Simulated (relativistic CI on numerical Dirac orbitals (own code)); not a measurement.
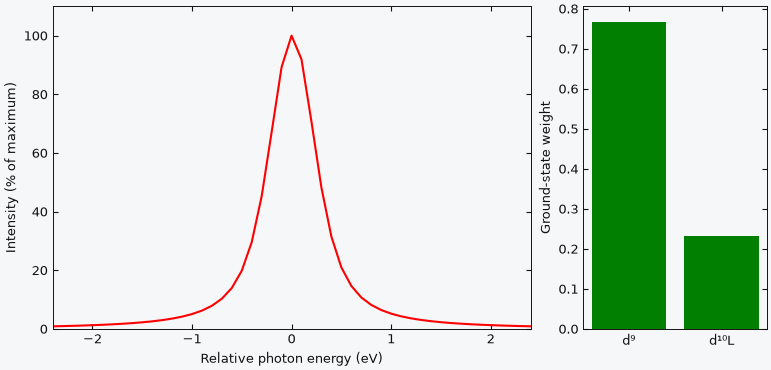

L₂,₃ X-ray absorption of nominal Cu²⁺ (d⁹) with Δ = 2.2, U_dd = 6.9, U_pd = 7.9, 10Dq = −0.3 (ligand 0), V(eg) = 1.12, V(t2g) = −1.91 eV, final-state hopping scaled by 0.9. Charge-transfer multiplet model of a cubic metal–ligand cluster, up to 1 ligand hole (L), atomic integrals computed for Dirac–Coulomb–Breit ions and scaled by 0.7, 300 K, Voigt broadening (Lorentzian 0.4 eV, Gaussian 0.3 eV). Energies are counted from the highest peak in the lower part of the range.

Question: Describe the spectrum and the ground state.

Answer: The main maxima lie at 0.0 eV (100), heights in % of the largest. The ground state is 77 % d⁹ and 23 % d¹⁰L, with 9.23 d electrons and S = 0.50.
